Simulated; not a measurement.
## Run report: C4H7FS, nudged elastic band

System: C4H7FS.
Method: RKS PBE-D4/def2-SVP.

It belongs to a series of runs on one base structure; here: band between the two ends. Figures and captions count atoms from 1; the log counts them from 0 in places.

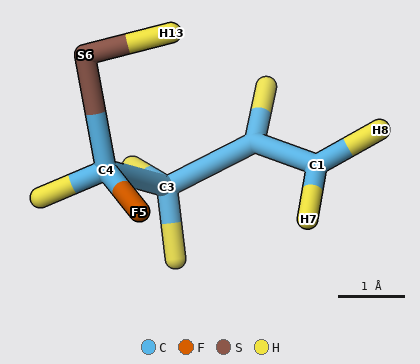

Fig. 1: The structure as given in the input (stick view, seen at an oblique angle; atoms are numbered from 1 in the order of the input). Bond lengths as drawn: C–C 1.35 to 1.53 Å, C–F 1.39 Å, C–H 1.10 to 1.11 Å, C–S 1.83 Å and H–S 1.37 Å.

## Summary

| quantity | value |
| --- | --- |
| outcome | converged |
| highest image above the start | 3.782 eV |
| highest image above the end | 0.763 eV |
| hardware | 2 threads of Arm Neoverse V2, 24 GiB of memory available, shared host |
| wall time | 3.2 min (CPU time 6.2 min) |
| peak memory | 0.17 GiB |

## Remarks

Whether the highest image is a saddle point, and of what order, was not checked.

## Input file
```yaml
crystal:
  periodic: [false, false, false]
  atoms:
    - { symbol: C, position_ang: [-1.032887, -1.283541, 0.914656] }
    - { symbol: C, position_ang: [0.230846, -0.895877, 0.663045] }
    - { symbol: C, position_ang: [0.692082, -0.308792, -0.650632] }
    - { symbol: C, position_ang: [0.157558, 1.100198, -0.93605] }
    - { symbol: F, position_ang: [-1.210085, 1.022993, -1.174057] }
    - { symbol: S, position_ang: [0.531411, 2.332361, 0.359528] }
    - { symbol: H, position_ang: [-1.822167, -1.197973, 0.150483] }
    - { symbol: H, position_ang: [-1.321232, -1.696428, 1.894141] }
    - { symbol: H, position_ang: [0.987868, -0.984913, 1.462919] }
    - { symbol: H, position_ang: [1.798452, -0.266868, -0.693619] }
    - { symbol: H, position_ang: [0.356698, -0.946346, -1.497815] }
    - { symbol: H, position_ang: [0.641149, 1.511043, -1.849887] }
    - { symbol: H, position_ang: [0.010707, 1.579443, 1.372089] }
basis:
  gaussian: { orbitals: def2-SVP }
hamiltonian:
  xc: pbe
  dispersion: d4
neb:
  order_check: false
  images: 5
  f_tol: 0.05
  max_iterations: 60
  spring: 0.5
  final_atoms:
    - { symbol: C, position_ang: [-1.01706086, -1.74259177, 0.88226516] }
    - { symbol: C, position_ang: [-0.02083504, -0.87634497, 0.62882278] }
    - { symbol: C, position_ang: [0.37456984, -0.39835555, -0.74464161] }
    - { symbol: C, position_ang: [-0.1541664, 0.98141319, -1.09843329] }
    - { symbol: F, position_ang: [-1.52207181, 0.99928356, -1.02243806] }
    - { symbol: S, position_ang: [0.51003048, 2.39966359, -0.25320109] }
    - { symbol: H, position_ang: [-1.58065798, -2.2224822, 0.064642] }
    - { symbol: H, position_ang: [-1.30706761, -2.00469443, 1.91179793] }
    - { symbol: H, position_ang: [0.51345471, -0.40667694, 1.47583517] }
    - { symbol: H, position_ang: [1.48005094, -0.39100878, -0.86475077] }
    - { symbol: H, position_ang: [-0.03004201, -1.08771324, -1.51759561] }
    - { symbol: H, position_ang: [1.80227822, 2.17299979, -0.61763047] }
    - { symbol: H, position_ang: [0.97191753, 2.54180776, 1.17012886] }
  initial_path:
    images:
      - { positions_ang: [[-1.032887, -1.283541, 0.914656], [0.230846, -0.895877, 0.663045], [0.692082, -0.308792, -0.650632], [0.157558, 1.100198, -0.93605], [-1.210085, 1.022993, -1.174057], [0.531411, 2.332361, 0.359528], [-1.822167, -1.197973, 0.150483], [-1.321232, -1.696428, 1.894141], [0.987868, -0.984913, 1.462919], [1.798452, -0.266868, -0.693619], [0.356698, -0.946346, -1.497815], [0.641149, 1.511043, -1.849887], [0.010707, 1.579443, 1.372089]] }
      - { positions_ang: [[-0.99765631, -1.43929248, 0.92384397], [0.1543226, -0.87465823, 0.67248839], [0.58919123, -0.33005869, -0.66664608], [0.16841365, 1.10283996, -0.965774], [-1.2149966, 1.11529598, -1.10567295], [0.66986259, 2.32215253, 0.26269094], [-1.72740569, -1.51235438, 0.14397817], [-1.27531039, -1.79378597, 1.90830357], [0.84857439, -0.79358055, 1.50090951], [1.69667456, -0.36638672, -0.72396585], [0.20311696, -0.96132266, -1.46938175], [0.87271926, 1.73833742, -1.74694633], [0.03289375, 1.75811378, 1.28097341]] }
      - { positions_ang: [[-0.96242563, -1.59504396, 0.93303194], [0.0777992, -0.85343946, 0.68193177], [0.48630046, -0.35132538, -0.68266017], [0.17926929, 1.10548192, -0.99549799], [-1.21990821, 1.20759897, -1.0372889], [0.80831419, 2.31194407, 0.16585389], [-1.63264437, -1.82673576, 0.13747334], [-1.22938878, -1.89114394, 1.92246613], [0.70928078, -0.60224811, 1.53890002], [1.59489712, -0.46590544, -0.75431269], [0.04953593, -0.97629932, -1.4409485], [1.10428952, 1.96563184, -1.64400566], [0.0550805, 1.93678457, 1.18985782]] }
      - { positions_ang: [[-0.92719494, -1.75079544, 0.94221991], [0.0012758, -0.83222069, 0.69137516], [0.38340969, -0.37259207, -0.69867425], [0.19012494, 1.10812389, -1.02522199], [-1.22481981, 1.29990195, -0.96890485], [0.94676578, 2.3017356, 0.06901683], [-1.53788306, -2.14111715, 0.13096851], [-1.18346717, -1.98850191, 1.9366287], [0.56998717, -0.41091566, 1.57689053], [1.49311968, -0.56542416, -0.78465954], [-0.10404511, -0.99127598, -1.41251525], [1.33585978, 2.19292626, -1.54106498], [0.07726725, 2.11545535, 1.09874223]] }
      - { positions_ang: [[-0.95715025, -1.74806088, 0.92223499], [-0.00609448, -0.84692878, 0.67052437], [0.38046307, -0.3811799, -0.7139967], [0.07536116, 1.06588699, -1.04962576], [-1.32390381, 1.19969582, -0.98674925], [0.80118734, 2.33437827, -0.03838914], [-1.55214137, -2.16823883, 0.10885968], [-1.22466732, -1.99389942, 1.92835178], [0.55114302, -0.40950276, 1.54320541], [1.48876343, -0.5072857, -0.81135662], [-0.07937741, -1.02342173, -1.44754204], [1.49133259, 2.1862841, -1.23325348], [0.37548401, 2.25757282, 1.12253777]] }
      - { positions_ang: [[-0.98710555, -1.74532633, 0.90225008], [-0.01346476, -0.86163688, 0.64967357], [0.37751646, -0.38976772, -0.72931915], [-0.03940262, 1.02365009, -1.07402952], [-1.42298781, 1.09948969, -1.00459365], [0.65560891, 2.36702093, -0.14579512], [-1.56639967, -2.19536052, 0.08675084], [-1.26586746, -1.99929692, 1.92007486], [0.53229887, -0.40808985, 1.50952029], [1.48440718, -0.44914724, -0.8380537], [-0.05470971, -1.05556749, -1.48256883], [1.64680541, 2.17964194, -0.92544198], [0.67370077, 2.39969029, 1.14633332]] }
      - { positions_ang: [[-1.01706086, -1.74259177, 0.88226516], [-0.02083504, -0.87634497, 0.62882278], [0.37456984, -0.39835555, -0.74464161], [-0.1541664, 0.98141319, -1.09843329], [-1.52207181, 0.99928356, -1.02243806], [0.51003048, 2.39966359, -0.25320109], [-1.58065798, -2.2224822, 0.064642], [-1.30706761, -2.00469443, 1.91179793], [0.51345471, -0.40667694, 1.47583517], [1.48005094, -0.39100878, -0.86475077], [-0.03004201, -1.08771324, -1.51759561], [1.80227822, 2.17299979, -0.61763047], [0.97191753, 2.54180776, 1.17012886]] }
```

Launched with:
```bash
dft run input.yaml --threads 2 --pin off --max-ram 3072MiB --backend cpu --events-out ev --progress --plain --runs-dir out
```

## What the program printed
```
Engine: dft, aarch64-unknown-linux-gnu
Functional definition: PBE
  parameter kappa = 0.804
  parameter beta = 0.06672455060314922
  exchange = pbe_x(kappa = kappa, mu = beta*pi^2/3)
  correlation = pbe_c(beta = beta)
1391 factors; their error is unknown
mean field evaluation 1: about -17783.4028 eV, gradient 5.7e1 eV
mean field evaluation 2: about -17771.5441 eV, gradient 8.6e1 eV
mean field evaluation 4: about -17791.9436 eV, gradient 6.2e0 eV
mean field evaluation 8: about -17792.0419 eV, gradient 2.4e-1 eV
mean field evaluation 16: about -17791.9590 eV, gradient 6.7e-4 eV
mean field -17791.95902051 eV, -653.8424341806 hartree, gradient 2.9e-5 eV, S^2 0.000000; 0 other end points of the search recorded, 0 dependent functions left out
the calculation of the forces begins
reference -17791.95905220 eV, -653.8424353455 hartree; 28, 28 occupied and 95, 95 virtual orbitals, 1391 factors
1391 factors; their error is unknown
mean field evaluation 32: about -17788.9487 eV, gradient 3.0e-1 eV
mean field -17788.94888634 eV, -653.7318137902 hartree, gradient 1.6e-5 eV, S^2 0.000000; 0 other end points of the search recorded, 0 dependent functions left out
[... from here on the field's lines of each further geometry are left out, up to the last ...]
NEB iter   1: max|band force component| = 5.994e0 eV/Å  barrier→ = 4.9550 eV  barrier← = 1.9361 eV  Δτ_max = 0.2000 Å  (219 SCF iters)
NEB iter   2: max|band force component| = 2.841e0 eV/Å  barrier→ = 3.9720 eV  barrier← = 0.9531 eV  Δτ_max = 0.2000 Å  (183 SCF iters)
NEB iter   3: max|band force component| = 3.077e0 eV/Å  barrier→ = 3.5347 eV  barrier← = 0.5158 eV  Δτ_max = 0.1013 Å  (177 SCF iters)
NEB iter   4: max|band force component| = 1.580e0 eV/Å  barrier→ = 3.4243 eV  barrier← = 0.4054 eV  Δτ_max = 0.1973 Å  (155 SCF iters)
NEB iter   5: max|band force component| = 2.192e0 eV/Å  barrier→ = 3.3634 eV  barrier← = 0.3445 eV  Δτ_max = 0.0557 Å  (159 SCF iters)
NEB iter   6: max|band force component| = 9.839e-1 eV/Å  barrier→ = 3.3281 eV  barrier← = 0.3092 eV  Δτ_max = 0.0679 Å  (160 SCF iters)
NEB iter   7: max|band force component| = 1.012e0 eV/Å  barrier→ = 3.3247 eV  barrier← = 0.3059 eV  CI = image 5  Δτ_max = 0.1005 Å  (162 SCF iters)
NEB iter   8: max|band force component| = 1.203e0 eV/Å  barrier→ = 3.5046 eV  barrier← = 0.4857 eV  CI = image 5  Δτ_max = 0.1987 Å  (158 SCF iters)
NEB iter   9: max|band force component| = 9.557e-1 eV/Å  barrier→ = 3.7972 eV  barrier← = 0.7783 eV  CI = image 5  Δτ_max = 0.1979 Å  (167 SCF iters)
NEB iter  10: max|band force component| = 7.270e-1 eV/Å  barrier→ = 3.8337 eV  barrier← = 0.8148 eV  CI = image 5  Δτ_max = 0.1954 Å  (165 SCF iters)
NEB iter  11: max|band force component| = 3.847e-1 eV/Å  barrier→ = 3.8063 eV  barrier← = 0.7874 eV  CI = image 5  Δτ_max = 0.0453 Å  (160 SCF iters)
NEB iter  12: max|band force component| = 2.033e-1 eV/Å  barrier→ = 3.7955 eV  barrier← = 0.7766 eV  CI = image 5  Δτ_max = 0.0471 Å  (156 SCF iters)
NEB iter  13: max|band force component| = 1.538e-1 eV/Å  barrier→ = 3.7898 eV  barrier← = 0.7710 eV  CI = image 5  Δτ_max = 0.0310 Å  (147 SCF iters)
NEB iter  14: max|band force component| = 1.662e-1 eV/Å  barrier→ = 3.7866 eV  barrier← = 0.7677 eV  CI = image 5  Δτ_max = 0.0156 Å  (145 SCF iters)
NEB iter  15: max|band force component| = 1.343e-1 eV/Å  barrier→ = 3.7845 eV  barrier← = 0.7657 eV  CI = image 5  Δτ_max = 0.0312 Å  (142 SCF iters)
NEB iter  16: max|band force component| = 6.160e-2 eV/Å  barrier→ = 3.7824 eV  barrier← = 0.7636 eV  CI = image 5  Δτ_max = 0.0248 Å  (142 SCF iters)
the calculation of the forces begins
reference -17789.88247557 eV, -653.7661225617 hartree; 28, 28 occupied and 95, 95 virtual orbitals, 1391 factors
1391 factors; their error is unknown
mean field evaluation 800: about -17788.2623 eV, gradient 6.1e-1 eV
mean field -17788.18247428 eV, -653.7036486667 hartree, gradient 2.7e-5 eV, S^2 0.000000; 1 other end points of the search recorded, 0 dependent functions left out
the calculation of the forces begins
reference -17788.18250797 eV, -653.7036499049 hartree; 28, 28 occupied and 95, 95 virtual orbitals, 1391 factors
NEB iter  17: max|band force component| = 3.378e-2 eV/Å  barrier→ = 3.7819 eV  barrier← = 0.7630 eV  CI = image 5  Δτ_max = 0.0000 Å  (304 SCF iters)
```

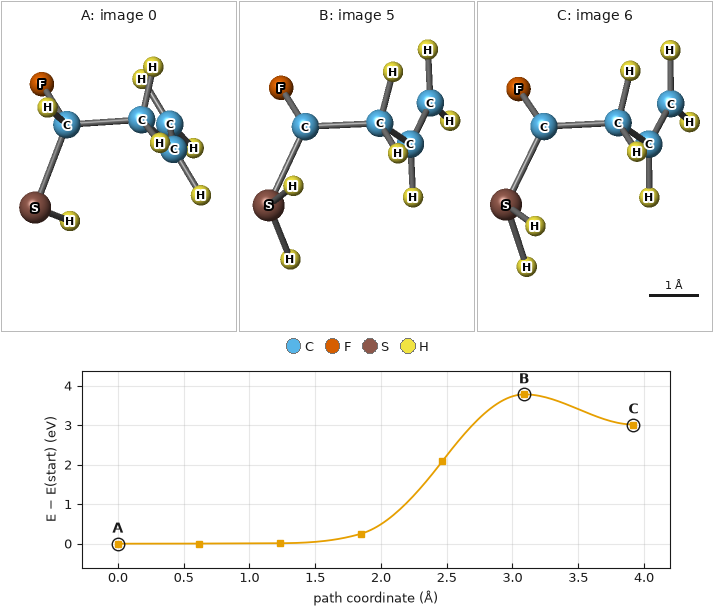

Fig. 2: Images of the last band (counted from 0; ball-and-stick, seen at an oblique angle) above the energy along the path; the line is a cubic interpolation that uses the forces. The highest image is number 5, 3.782 eV above the start and 0.763 eV above the end (the climbing image); the end lies 3.019 eV above the start. The path is 3.92 Å long. The band converged in 17 iterations.

```
Total energy: -17788.47815860 eV, -653.7145148649 hartree
Atom 0 at    -1.017871    -1.691953     0.870075 Å, force     0.018090    -0.014914     0.004254 eV/Å
Atom 1 at     0.016209    -0.859377     0.659504 Å, force    -0.002887     0.007952    -0.012460 eV/Å
Atom 2 at     0.446098    -0.356797    -0.695877 Å, force     0.005466     0.004091     0.009425 eV/Å
Atom 3 at    -0.096575     1.030103    -1.018580 Å, force     0.029813    -0.008693     0.001699 eV/Å
Atom 4 at    -1.463536     1.023908    -0.980580 Å, force    -0.000204     0.014344    -0.001107 eV/Å
Atom 5 at     0.613821     2.417214    -0.157716 Å, force    -0.028779     0.010600     0.015159 eV/Å
Atom 6 at    -1.591731    -2.114638     0.028163 Å, force    -0.001895    -0.003254     0.002458 eV/Å
Atom 7 at    -1.325504    -1.987546     1.885470 Å, force    -0.007982     0.005428    -0.000690 eV/Å
Atom 8 at     0.559427    -0.445158     1.528937 Å, force    -0.002622    -0.000445     0.002348 eV/Å
Atom 9 at     1.553513    -0.336582    -0.778748 Å, force    -0.002768    -0.008188    -0.001547 eV/Å
Atom 10 at     0.077750    -1.041869    -1.490075 Å, force    -0.009624     0.007172    -0.001327 eV/Å
Atom 11 at     1.465419     1.914083    -1.185289 Å, force     0.003472    -0.012766    -0.021128 eV/Å
Atom 12 at     0.783381     2.413912     1.349517 Å, force    -0.000080    -0.001328     0.002914 eV/Å
Dipole moment:     0.380593     0.005893     0.133294 e Å
this run last wrote the band of iteration 17 to [file]
```

## The last band as extended XYZ (Å, eV, eV/Å)
```
13
Properties=species:S:1:pos:R:3:forces:R:3 image=0 energy=-17792.26001
C    -1.0329   -1.2835    0.9147    0.0068  -0.0015  -0.0017
C     0.2308   -0.8959    0.6630    0.0097  -0.0160   0.0123
C     0.6921   -0.3088   -0.6506    0.0062   0.0020   0.0006
C     0.1576    1.1002   -0.9361    0.0007   0.0063  -0.0025
F    -1.2101    1.0230   -1.1741   -0.0007   0.0008  -0.0039
S     0.5314    2.3324    0.3595   -0.0034  -0.0049   0.0063
H    -1.8222   -1.1980    0.1505    0.0038  -0.0095  -0.0019
H    -1.3212   -1.6964    1.8941   -0.0022   0.0172   0.0079
H     0.9879   -0.9849    1.4629   -0.0153  -0.0089  -0.0195
H     1.7985   -0.2669   -0.6936   -0.0072   0.0028   0.0023
H     0.3567   -0.9463   -1.4978    0.0001   0.0035   0.0070
H     0.6411    1.5110   -1.8499   -0.0007   0.0035  -0.0036
H     0.0107    1.5794    1.3721    0.0021   0.0046  -0.0034
13
Properties=species:S:1:pos:R:3:forces:R:3 image=1 energy=-17792.25667
C    -1.0229   -1.4211    0.8870    0.0002   0.0021   0.0003
C     0.1743   -0.8441    0.6838    0.0013  -0.0010  -0.0001
C     0.6366   -0.3050   -0.6453    0.0013   0.0002  -0.0006
C     0.1873    1.1353   -0.9287   -0.0008  -0.0012   0.0004
F    -1.1874    1.1463   -1.1104   -0.0005  -0.0024  -0.0009
S     0.6942    2.3614    0.3308   -0.0029  -0.0006   0.0009
H    -1.7393   -1.5618    0.0609   -0.0021   0.0059   0.0011
H    -1.3299   -1.7759    1.8834    0.0000   0.0023   0.0004
H     0.8619   -0.7160    1.5386    0.0032  -0.0035  -0.0008
H     1.7425   -0.3350   -0.7189    0.0012   0.0007  -0.0002
H     0.2310   -0.9252   -1.4733    0.0017  -0.0006  -0.0004
H     0.6643    1.5029   -1.8647    0.0003   0.0006  -0.0003
H     0.1078    1.7035    1.3716   -0.0028  -0.0025   0.0001
13
Properties=species:S:1:pos:R:3:forces:R:3 image=2 energy=-17792.24844
C    -1.0001   -1.5669    0.8730    0.0009   0.0043   0.0009
C     0.0873   -0.7957    0.7034    0.0021   0.0019   0.0011
C     0.5730   -0.2893   -0.6265    0.0018   0.0007  -0.0012
C     0.2080    1.1704   -0.9307    0.0011   0.0008  -0.0010
F    -1.1657    1.2685   -1.0697    0.0010   0.0019   0.0031
S     0.8431    2.4045    0.2650    0.0032  -0.0052   0.0046
H    -1.6084   -1.8982    0.0147   -0.0008   0.0075   0.0005
H    -1.3206   -1.9008    1.8722    0.0007   0.0037   0.0004
H     0.6709   -0.4878    1.5898    0.0046  -0.0008   0.0007
H     1.6775   -0.3774   -0.6962    0.0024   0.0002   0.0005
H     0.1371   -0.8994   -1.4465    0.0020   0.0001   0.0007
H     0.6806    1.4810   -1.8896   -0.0046  -0.0021  -0.0062
H     0.2376    1.8564    1.3559   -0.0144  -0.0130  -0.0040
13
Properties=species:S:1:pos:R:3:forces:R:3 image=3 energy=-17792.00911
C    -1.0028   -1.6802    0.8626    0.0265   0.0154   0.0085
C     0.0264   -0.8323    0.6934    0.0142   0.0531   0.0514
C     0.5250   -0.3071   -0.6205    0.0896   0.0646   0.0902
C     0.1678    1.1586   -0.9033    0.2012   0.1369   0.0826
F    -1.1963    1.2147   -1.1266    0.2182   0.2179  -0.1033
S     0.7709    2.5451    0.1354    0.2191   0.0440   0.2133
H    -1.5703   -2.0930    0.0110    0.0392   0.0426  -0.0206
H    -1.3191   -1.9973    1.8691    0.0103  -0.0055  -0.0158
H     0.5574   -0.4500    1.5825   -0.0054   0.0026   0.0926
H     1.6275   -0.3915   -0.7002    0.0887  -0.0647   0.1166
H     0.0945   -0.9058   -1.4570    0.0236   0.1749   0.0597
H     0.7852    1.5156   -1.7607   -0.6285  -0.3372  -0.6384
H     0.5542    2.1884    1.4291   -0.2969  -0.3448   0.0632
13
Properties=species:S:1:pos:R:3:forces:R:3 image=4 energy=-17790.16705
C    -1.0084   -1.6933    0.8721    0.0332  -0.0116  -0.0085
C     0.0211   -0.8551    0.6665   -0.0005   0.0362   0.0503
C     0.4787   -0.3468   -0.6715    0.2570   0.0674   0.1649
C     0.0710    1.0977   -0.9438    1.2744   0.5121   0.5511
F    -1.3240    1.0950   -1.0762    1.0544   0.5448  -0.7375
S     0.6566    2.5238    0.0198    0.3560   0.7692   1.3222
H    -1.5861   -2.1158    0.0328    0.0083   0.0140  -0.0098
H    -1.3127   -1.9909    1.8882    0.0104  -0.0020  -0.0179
H     0.5653   -0.4442    1.5355   -0.0027  -0.0094   0.0639
H     1.5801   -0.3631   -0.7651    0.2065  -0.2308   0.1378
H     0.0762   -0.9986   -1.4846    0.0005   0.3223   0.0438
H     1.0960    1.6862   -1.4465   -2.6439  -1.6794  -1.8677
H     0.7066    2.3702    1.3875   -0.5536  -0.3328   0.3074
13
Properties=species:S:1:pos:R:3:forces:R:3 image=5 energy=-17788.47813
C    -1.0179   -1.6920    0.8701    0.0181  -0.0149   0.0043
C     0.0162   -0.8594    0.6595   -0.0029   0.0080  -0.0125
C     0.4461   -0.3568   -0.6959    0.0055   0.0041   0.0094
C    -0.0966    1.0301   -1.0186    0.0298  -0.0087   0.0017
F    -1.4635    1.0239   -0.9806   -0.0002   0.0143  -0.0011
S     0.6138    2.4172   -0.1577   -0.0288   0.0106   0.0152
H    -1.5917   -2.1146    0.0282   -0.0019  -0.0033   0.0025
H    -1.3255   -1.9875    1.8855   -0.0080   0.0054  -0.0007
H     0.5594   -0.4452    1.5289   -0.0026  -0.0004   0.0023
H     1.5535   -0.3366   -0.7787   -0.0028  -0.0082  -0.0015
H     0.0777   -1.0419   -1.4901   -0.0096   0.0072  -0.0013
H     1.4654    1.9141   -1.1853    0.0035  -0.0128  -0.0211
H     0.7834    2.4139    1.3495   -0.0001  -0.0013   0.0029
13
Properties=species:S:1:pos:R:3:forces:R:3 image=6 energy=-17789.24113
C    -1.0171   -1.7426    0.8823    0.0014   0.0031   0.0016
C    -0.0208   -0.8763    0.6288   -0.0012   0.0001  -0.0017
C     0.3746   -0.3984   -0.7446   -0.0020   0.0020  -0.0017
C    -0.1542    0.9814   -1.0984    0.0075  -0.0087   0.0030
F    -1.5221    0.9993   -1.0224   -0.0099   0.0009  -0.0006
S     0.5100    2.3997   -0.2532    0.0065   0.0080  -0.0013
H    -1.5807   -2.2225    0.0646   -0.0016  -0.0011  -0.0014
H    -1.3071   -2.0047    1.9118    0.0010  -0.0026   0.0010
H     0.5135   -0.4067    1.4758   -0.0008   0.0015   0.0007
H     1.4801   -0.3910   -0.8648    0.0003  -0.0003  -0.0007
H    -0.0300   -1.0877   -1.5176    0.0015  -0.0015  -0.0007
H     1.8023    2.1730   -0.6176   -0.0004  -0.0001  -0.0021
H     0.9719    2.5418    1.1701   -0.0023  -0.0012   0.0039
```
